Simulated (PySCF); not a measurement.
C$_{3}$H$_{9}$NOSi

Input file:

```
{"job": {"kind": "uv", "xc": "wB97X-D", "basis": "def2-SVPD", "nstates": 8, "ntriplets": 3}, "charge": 0, "multiplicity": 1}
N     -3.001402     0.792687     0.160214
C     -1.800730     0.596493     0.454180
C     -1.083024    -0.713079     0.613364
C      0.198208    -0.740136    -0.224348
O      1.089856     0.223108     0.243126
Si     2.527306     0.673118    -0.355024
H     -3.553422    -0.053863     0.014856
H     -1.184642     1.476245     0.614663
H     -0.807042    -0.828314     1.665033
H     -1.727821    -1.546239     0.321691
H      0.660283    -1.734179    -0.158283
H     -0.043145    -0.550769    -1.278413
H      2.397977     1.179839    -1.724772
H      3.460242    -0.458471    -0.380477
H      2.862942     1.691550     0.623724
```

Launched as:

```sh
OMP_NUM_THREADS=1 python probes_run.py task.json out
```

Geometry: GFN2-xTB.

Method: wB97X-D/def2-SVPD, SCF density, gas phase (PySCF).

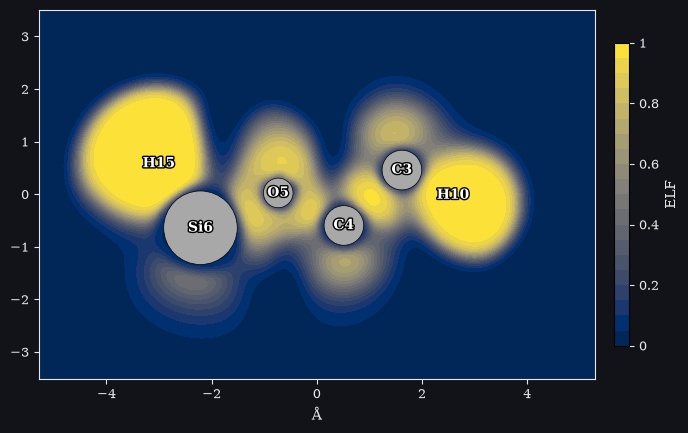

Figure 1. ELF on the plane of atoms O5, Si6 and H15. Grey discs cover the atomic cores.

Question: What does the map show?

Answer: The plane passes through C, O, Si and H nuclei.
C–O (1.39 Å): the ELF peaks at about 0.90 between the atoms, as expected for a polar covalent bond.
C–C (1.53 Å): the ELF peaks at about 0.95 between the atoms (a shared electron pair).
Si–O (1.62 Å): the ELF peaks at about 0.85 between the atoms, as expected for a polar covalent bond.
C–H (1.09 Å): the ELF climbs to about 1 towards the hydrogen, as it does in any bond to H: an ordinary covalent bond to hydrogen.
Si–H (1.45 Å): the ELF climbs to about 1 towards the hydrogen.
The ELF also peaks beside O5, away from the bonds: lone-pair regions.

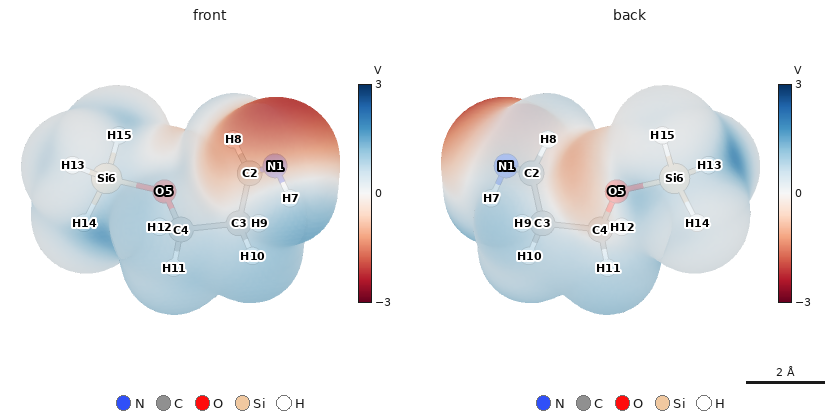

Figure 2. The molecular electrostatic potential painted on the density surface at 0.002 e/bohr³, seen from the front and from behind; the colour scale runs from red (negative) to blue (positive).

Question: Which sites attract a positive test charge, and which a negative one?

Answer: A positive charge is drawn to the negative regions and a negative charge to the positive ones. The most negative region (about −2.1 V) lies over N1, the most positive (about +1.7 V) over Si6. N1 is a likely acceptor of a hydrogen bond.

Question: How polar is the molecule by this calculation?

Answer: Its dipole moment is 2.96 D.

Cost: the TDDFT wB97X-D/def2-SVPD run behind this (15 atoms in its input) took 1.9 min on one thread of Intel Xeon at 2.5 GHz, with a peak memory of 0.83 GiB. The host was shared, so the time is rough.
